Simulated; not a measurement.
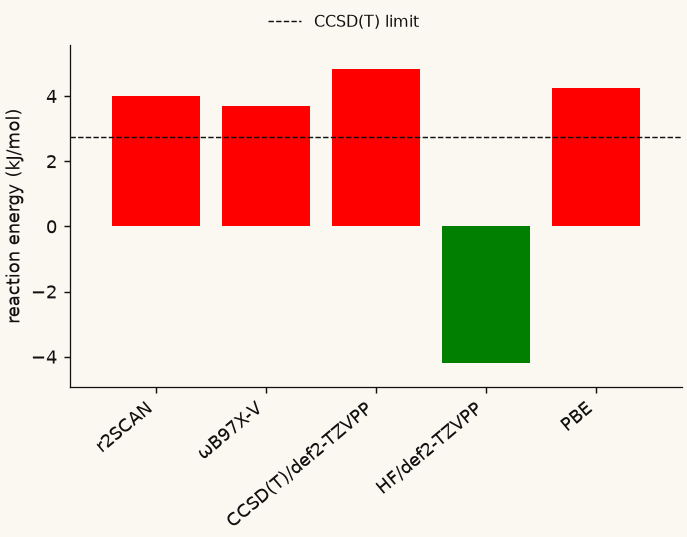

Electronic reaction energy of SiPH₅Se (P[SiH2][SeH]) + CH₄Se (C[SeH]) → CH₅PSe (C[Se]P) + SiH₄Se ([SiH3][SeH]) (SMILES in brackets) at several levels (functionals in def2-TZVPP unless a basis is named), isolated molecules at PBE0-D4 triple-zeta geometries, minima by their frequencies, no zero-point or thermal terms. The line is frozen-core CCSD(T) at the basis limit (MP2 extrapolated from triple and quadruple zeta, plus CCSD(T) less MP2 in a smaller set). No dispersion term is added to r2SCAN and PBE. The distance of CCSD(T)/def2-TZVPP to the limit includes basis error.

Question: What range do the values span, the line included?

Answer: From −4.2 kJ/mol (HF/def2-TZVPP) to 4.8 kJ/mol (CCSD(T)/def2-TZVPP).

Question: What do zero-point energy and temperature add?

Answer: Zero-point change 1.5 kJ/mol; at 298.15 K and 1 bar the CCSD(T) limit plus thermal terms gives an enthalpy of reaction of 4.0 and a free energy of 3.0 kJ/mol (harmonic PBE0-D4 modes, ideal gas).

Caveats: no scalar relativity up to krypton; outer-core shells are correlated without core-valence functions, which makes the correlated values less sure.
